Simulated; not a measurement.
# Neighbours in AgBr, shell by shell

AgBr in the hexagonal space group P6₃mc, with a = 4.474 Å and c = 7.260 Å. This is the relaxed structure, by PBE.

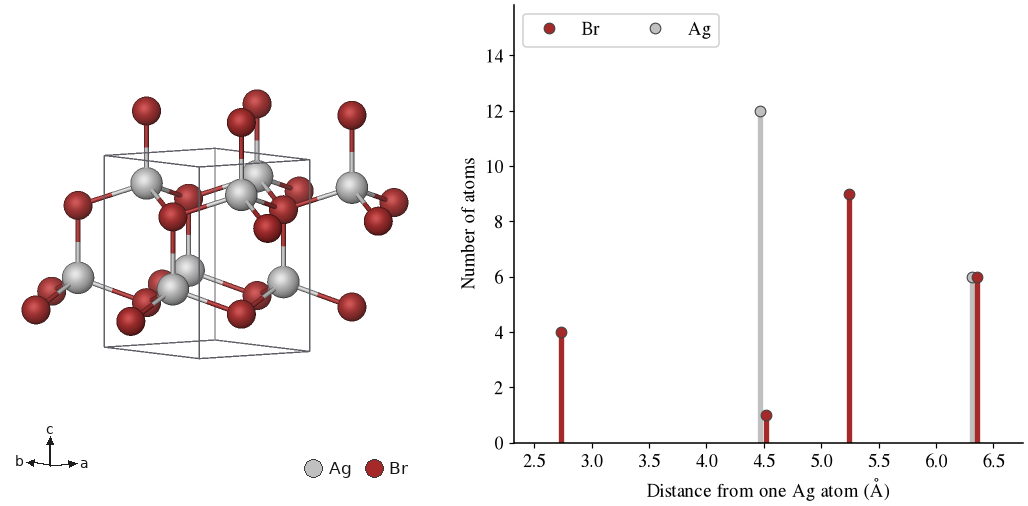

Counting outward from one Ag, the atoms come in shells: 4 Br at 2.73 Å, 12 Ag at 4.46 Å, 1 Br at 4.52 Å and 9 Br at 5.24 Å. These are the distances at which a pair distribution function of the crystal peaks. The nearest other Ag atoms lie 4.46 Å away, 1.63 times as far as the first shell.

| distance (Å) | element | atoms |
| --- | --- | --- |
| 2.734 | Br | 4 |
| 4.464 | Ag | 12 |
| 4.520 | Br | 1 |
| 5.245 | Br | 9 |
| 6.314 | Ag | 6 |
| 6.360 | Br | 6 |

This arrangement was built for the calculation; it isn't taken from a measured crystal.

Run time: 9.3 s on 4 threads of Arm Neoverse V2, shared host (cell relaxation, PBE, AgBr, 4 atoms, k-mesh 9×9×4, cutoff 420 eV).
